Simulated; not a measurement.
# Current across vacuum gaps: Au(111) / 4.0 Å vacuum / Au(111) and others, part 2 of 2

Wanted: the decay constant and apparent barrier from a series of gaps about Au(111) / 4.0 Å vacuum / Au(111).

unnamed code; plane-wave DFT, PBE, PAW files; density and current solved under bias between two reservoirs (Landauer), atoms on ideal sites; PAW set soft_1.

So far. Step 2 (The sweep at 4.0 Å): I/V at 0.4 V is 0.1903 G0 per cell.

## (3) The sweep at 5.5 Å, gap 5.5 A, plane to plane

The gap changes to 5.5 Å.

The cell differs from the one that the last finished run ended in (c 65.092 → 66.592 Å).

Contents of input.yaml:

```yaml
crystal:
  lattice:
    - [2.8837582304, 0.0, 0.0]
    - [-1.4418791152, 2.4974078859, 0.0]
    - [0.0, 0.0, 66.5915747065]
  atoms:
    - { symbol: Au, position: [0.0, 0.0, 0.1051184032] }
    - { symbol: Au, position: [0.3333333333, 0.6666666667, 0.1404769113] }
    - { symbol: Au, position: [0.6666666667, 0.3333333333, 0.1758354195] }
    - { symbol: Au, position: [0.0, 0.0, 0.2111939276] }
    - { symbol: Au, position: [0.3333333333, 0.6666666667, 0.2465524357] }
    - { symbol: Au, position: [0.6666666667, 0.3333333333, 0.2819109438] }
    - { symbol: Au, position: [0.0, 0.0, 0.317269452] }
    - { symbol: Au, position: [0.3333333333, 0.6666666667, 0.3526279601] }
    - { symbol: Au, position: [0.6666666667, 0.3333333333, 0.3879864682] }
    - { symbol: Au, position: [0.0, 0.0, 0.4233449763] }
    - { symbol: Au, position: [0.3333333333, 0.6666666667, 0.4587034845] }
    - { symbol: Au, position: [0.0, 0.0, 0.5412965155] }
    - { symbol: Au, position: [0.3333333333, 0.6666666667, 0.5766550237] }
    - { symbol: Au, position: [0.6666666667, 0.3333333333, 0.6120135318] }
    - { symbol: Au, position: [0.0, 0.0, 0.6473720399] }
    - { symbol: Au, position: [0.3333333333, 0.6666666667, 0.682730548] }
    - { symbol: Au, position: [0.6666666667, 0.3333333333, 0.7180890562] }
    - { symbol: Au, position: [0.0, 0.0, 0.7534475643] }
    - { symbol: Au, position: [0.3333333333, 0.6666666667, 0.7888060724] }
    - { symbol: Au, position: [0.6666666667, 0.3333333333, 0.8241645805] }
    - { symbol: Au, position: [0.0, 0.0, 0.8595230887] }
    - { symbol: Au, position: [0.3333333333, 0.6666666667, 0.8948815968] }
kpoints:
  mp_grid: { grid: [8, 8, 1] }
hamiltonian:
  xc: pbe
  pseudopotentials: { kind: paw, paw: { folder: soft_1 } }
scf:
  occupations: { method: fermi_dirac, width: 0.1 }
  max_iter: 80
output:
  current_voltage:
    leads: [[4, 5], [15, 16]]
    bias: [0.4, 0.8]
    kmesh: [18, 18]
    de: 0.036
    electrode_ends: [10, 11]
  write_potential: true
  write_density: true
  volumetric_format: npy
```

Run with:

```bash
$ dft run input.yaml --threads 4 --pin off --max-ram 15360MiB --backend cpu --events-out ev --progress --plain --runs-dir out
```

Numbers of over 12 decimals in the logs are rounded to 6 here.

Output:

```text
[...]
Crystal: 22 atoms, lattice volume = 479.587 Å³
Basis set: ecut = 420 eV, 9403 PW (Γ)
Bands: 251, of which v1, the nominal top of the filled ones, is band 209 counted from 1 (208 counted from 0)
Symmetry: 12 space group operations
[...]
k-points: 10 of 64
[...]
SCF iter   1: F=—  HF=-289330.241865 eV  |F-HF|=—  |Δ(HF+E_count)|=         —  Δρ=5.98e-2  dr2=2.15e1  ethr=3.10e-3  ⟨swp⟩=5.8  Hψ=8843  notcnv=0  defer=111
[...]
SCF iter   9: F=-289324.693439 eV  HF=-289324.693439 eV  |F-HF|=2.04e-8  |Δ(HF+E_count)|=   1.13e-7  Δρ=3.09e-6  dr2=5.41e-8  ethr=2.39e-11  ⟨swp⟩=14.4  Hψ=11840  notcnv=0
SCF 1 converged in 9 iterations: F = -289324.693439 eV  dr2 = 5.41e-8
[...]
bias +0 V, iteration  1: dr2 9.70e-2 eV, mean Fermi level 14.9609 eV
bias +0 V, iteration  2: dr2 3.67e-3 eV, mean Fermi level 14.9513 eV
bias +0 V, iteration  3: dr2 3.11e-4 eV, mean Fermi level 14.9586 eV
bias +0 V, iteration  4: dr2 1.82e-5 eV, mean Fermi level 14.9572 eV
bias +0 V, iteration  5: dr2 8.76e-7 eV, mean Fermi level 14.9578 eV
bias +0 V, iteration  6: dr2 1.08e-7 eV, mean Fermi level 14.9580 eV
bias +0 V, iteration  7: dr2 1.27e-8 eV, mean Fermi level 14.9580 eV
bias +0.4 V, iteration  1: dr2 7.18e1 eV, mean Fermi level 14.9759 eV
bias +0.4 V, iteration  2: dr2 9.49e0 eV, mean Fermi level 14.9582 eV
bias +0.4 V, iteration  3: dr2 1.91e-1 eV, mean Fermi level 14.9587 eV
bias +0.4 V, iteration  4: dr2 1.11e-3 eV, mean Fermi level 14.9589 eV
bias +0.4 V, iteration  5: dr2 3.00e-5 eV, mean Fermi level 14.9584 eV
bias +0.4 V, iteration  6: dr2 3.30e-6 eV, mean Fermi level 14.9585 eV
bias +0.4 V, iteration  7: dr2 3.32e-7 eV, mean Fermi level 14.9585 eV
bias +0.4 V, iteration  8: dr2 2.04e-8 eV, mean Fermi level 14.9585 eV
bias +0.8 V, iteration  1: dr2 1.86e-3 eV, mean Fermi level 14.9582 eV
bias +0.8 V, iteration  2: dr2 8.56e-5 eV, mean Fermi level 14.9576 eV
bias +0.8 V, iteration  3: dr2 5.13e-5 eV, mean Fermi level 14.9573 eV
bias +0.8 V, iteration  4: dr2 4.91e-7 eV, mean Fermi level 14.9573 eV
bias +0.8 V, iteration  5: dr2 6.70e-8 eV, mean Fermi level 14.9573 eV
transmission: 117 of 1147 steps passed
transmission: 232 of 1147 steps passed
[...]
transmission: 1221 of 1221 steps passed
[...]
SCF converged after 9 iterations
Free energy (F): -289324.693439 eV
[...]
Internal energy: -289324.408582 eV  (E = F + TS)
E sigma→0 (E₀):  -289324.551010 eV
Entropy (-TS):   -0.284857 eV (-12.948 meV/atom)
Fermi energy:    14.947425 eV
[...]
--- Band table (eV; the first three rows and the last of 10) ---
  k-point 0: bands = [... 205 lower, 12.7460, 12.7461, 12.7461, 12.8929, 12.8929, 12.8929, 12.8929, 12.9690, ... 38 higher]
  k-point 1: bands = [... 205 lower, 12.7591, 12.7658, 12.7659, 12.9173, 12.9174, 12.9988, 12.9988, 13.2212, ... 38 higher]
  k-point 2: bands = [... 205 lower, 12.9451, 12.9650, 12.9651, 13.0604, 13.0604, 13.5695, 13.5902, 14.2943, ... 38 higher]
  k-point 9: bands = [... 205 lower, 17.0732, 17.3160, 17.3179, 17.3883, 17.3910, 17.7344, 17.7394, 17.8232, ... 38 higher]
--- Current–voltage curve ---
[...]
electrodes : end at 30.55 and 36.05 Å
  density    : 267 bands, filled at a thermal energy of 1.000e-1 eV; current at 300 K
[...]
At 0 V the conductance is 8.6979e-7 S, 1.2077e13 S/m².
```

It took 6.1 min on 4 threads of Arm Neoverse V1, shared host; peak memory 3.6 GiB; 23 min of CPU time.

Numbers from this step:

| Property | Result |
| --- | --- |
| free energy | -289324.6934 eV |
| energy at zero smearing | -289324.5510 eV |
| Fermi energy | 14.95 eV |
| conductance at 0 V | 1.21e13 S/m² |
| conductance at 0 V per cell | 0.01123 G₀ |
| current at 0.4 V | 3.26e-7 A |
| voltage drop at 0.4 V | 0.3952 V |
| current at 0.8 V | 5.78e-7 A |
| voltage drop at 0.8 V | 0.7882 V |
| I/V at the lowest positive bias, per cell | 0.01051 G₀ |

Cell area 7.202 Å². Current through one cell, I against bias:

```
bias (V)  current through one cell, I (μA)
   0.000                                 0
   0.400                             0.326
   0.800                             0.578
```

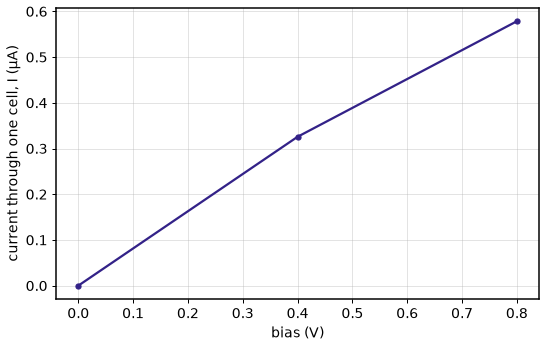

Current through one cell, I against bias.

Curves for up to five of the biases; the window between the two Fermi levels is ±V/2. Table of transmission per spin, zone mean by energy, zero at the mean Fermi level; read off at these points:

```
energy (eV)      0 V    0.4 V    0.8 V
     -0.684        -        -  0.00667
     -0.612        -        -  0.00696
     -0.540        -        -  0.00730
     -0.432        -  0.00804  0.00790
     -0.360        -  0.00847  0.00835
     -0.288  0.00896  0.00893  0.00879
     -0.216  0.00946  0.00942  0.00918
     -0.108   0.0103   0.0102  0.00868
     -0.036   0.0109   0.0107  0.00914
      0.000   0.0112   0.0110  0.00936
      0.036   0.0116   0.0111  0.00958
      0.108   0.0122   0.0103  0.00989
      0.216   0.0129   0.0112  0.00928
      0.288   0.0120   0.0117  0.00980
      0.360        -   0.0104   0.0104
      0.432        -   0.0110   0.0110
      0.540        -        -   0.0121
      0.612        -        -   0.0130
      0.684        -        -   0.0139
```

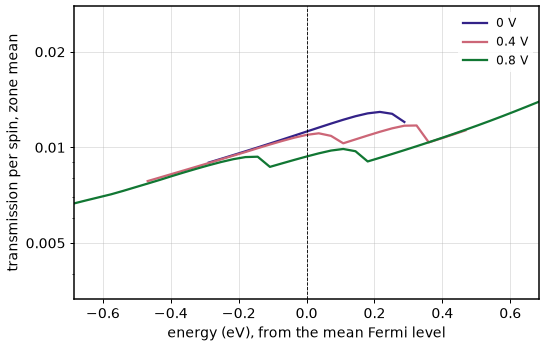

Transmission per spin, zone mean, plotted against energy.

Table of open channels of the leads at 0 V, zone mean by energy, zero at the Fermi level:

```
energy (eV)  channels left  channels right
     -0.288          0.769           0.769
     -0.252          0.806           0.806
     -0.216          0.806           0.806
     -0.180          0.806           0.806
     -0.144          0.806           0.806
     -0.108          0.806           0.806
     -0.072          0.806           0.806
     -0.036          0.806           0.806
      0.000          0.806           0.806
      0.036          0.806           0.806
      0.072          0.806           0.806
      0.108          0.806           0.806
      0.144          0.806           0.806
      0.180          0.806           0.806
      0.216          0.806           0.806
      0.252          0.806           0.806
      0.288          0.787           0.787
```

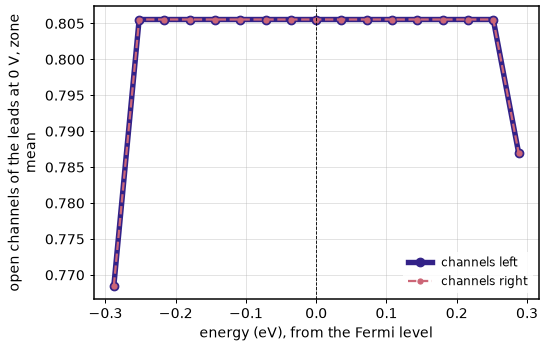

Open channels of the leads at 0 V, zone mean against energy.

Hartree potential energy less that at 0 V, planar mean against z:

```
z (Å)  0.4 V (eV)  0.8 V (eV)
    0    -0.00471    -0.00769
    5       0.176       0.350
   10       0.200       0.398
   15       0.199       0.396
   20       0.197       0.392
   25       0.198       0.394
   30       0.194       0.388
   35      -0.180      -0.355
   40      -0.197      -0.392
   45      -0.197      -0.394
   50      -0.198      -0.397
   55      -0.199      -0.400
   60      -0.198      -0.397
   65     -0.0629      -0.123
```

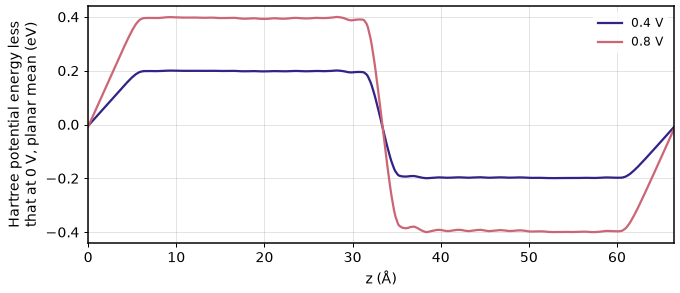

Hartree potential energy less that at 0 V, planar mean against z.

I/V at 0.4 V is 0.01051 G0 per cell, against 0.1903 at 4 Å.

By hand for the two widest gaps: β = ln(0.190/0.0105) / (5.5 − 4) Å = 1.93 Å⁻¹, and ħ²β²/8m = 0.9525 eV Å² × β² = 3.55 eV.

## (4) Differences of the sweep at 4.0 Å

This step: plane-wave DFT, PBE, PAW files; density and current solved under bias between two reservoirs (Landauer), differences of the sweep; PAW set soft_1.

The dI/dV by differences by bias:

```
bias (V)  dI/dV by differences (G0 a cell)
   0.200                             0.190
   0.600                             0.167
```

## (5) Differences of the sweep at 5.5 Å

The dI/dV by differences by bias:

```
bias (V)  dI/dV by differences (G0 a cell)
   0.200                            0.0105
   0.600                           0.00816
```

## (6) Fit against the gap

This step: plane-wave DFT, PBE, PAW files; density and current solved under bias between two reservoirs (Landauer), atoms on ideal sites; fit of ln against the gap; PAW set soft_1.

Conductance at 0 V against gap:

```
gap (Å)  conductance at 0 V (S/m²)
  4.000                     2.1e14
  5.500                     1.2e13
```

The current at 0.8 V by gap:

```
gap (Å)  current at 0.8 V (μA)
  4.000                   11.1
  5.500                  0.578
```

## (7) What came out

```
I/V at 0.4 V, gap 4 Å                         : 0.1903 G0 per cell
I/V at 0.4 V, gap 5.5 Å                       : 0.01051 G0 per cell
decay constant β between the two widest gaps  : 1.93 Å⁻¹
apparent barrier ħ²β²/8m from the widest gaps : 3.55 eV
```

Between the two widest gaps the current (at 0.4 V) falls by a factor of 6.9 per ångström (β = 1.9 Å⁻¹), an apparent barrier of 3.6 eV. The gaps are counted from plane to plane of nuclei. An apparent barrier under the work function is expected while the two surface potentials overlap. At 0.8 V the share of the bias that falls between the cuts in the two leads rises from 88 % at 4 Å to 98.5 % at 5.5 Å. On every other k-point the current at 5.5 Å differs by up to 20 % (at 0.4 V), so the mesh isn't converged. Spin-orbit coupling is left out, which matters for Au.

[Logs are printed without paths, hosts, clocks, repeated set-up lines and the standing remarks that a program may print on its own settings, such as how far it seeks lower states.]

[Hosts, paths, dates, database ids (printed as entryN), source tags and the programs' standing remarks are cut or masked in the printed files.]
